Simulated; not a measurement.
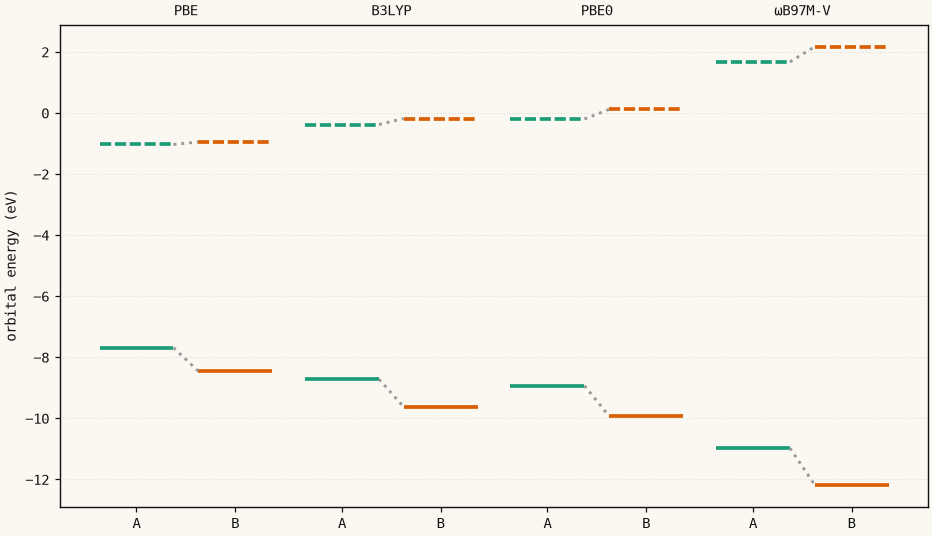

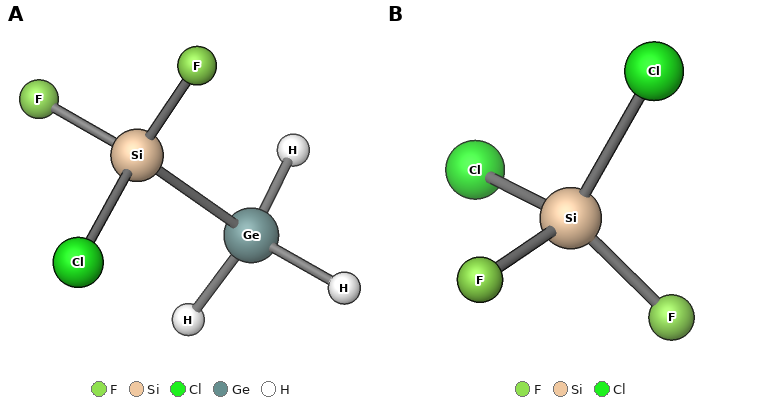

One change: A, GeSiH₃ClF₂ (SMILES F[Si](F)(Cl)[GeH3]), becomes B, SiCl₂F₂ (SMILES F[Si](F)(Cl)Cl). GeH₃ on Si is replaced by Cl. HOMO (solid) and LUMO (dashed) computed in def2-TZVPP at PBE0-D4/def2-TZVP geometries, both minima by their frequencies, gas phase. Empty levels above zero depend strongly on the basis.

Question: What does the change do to HOMO and LUMO?

Answer: PBE: the HOMO falls by 0.76 eV, the LUMO rises by 0.08 eV, and the separation goes from 6.66 to 7.50 eV. B3LYP: the HOMO falls by 0.91 eV, the LUMO rises by 0.20 eV, and the separation goes from 8.34 to 9.44 eV. PBE0: the HOMO falls by 1.00 eV, the LUMO rises by 0.32 eV, and the separation goes from 8.73 to 10.04 eV. ωB97M-V: the HOMO falls by 1.19 eV, the LUMO rises by 0.50 eV, and the separation goes from 12.65 to 14.34 eV.

Question: Do the functionals agree on the effect?

Answer: They agree on the direction for both levels; the HOMO shift lies between −1.19 and −0.76 eV and the LUMO shift between 0.08 and 0.50 eV, while the separations themselves differ by up to 6.8 eV between functionals.
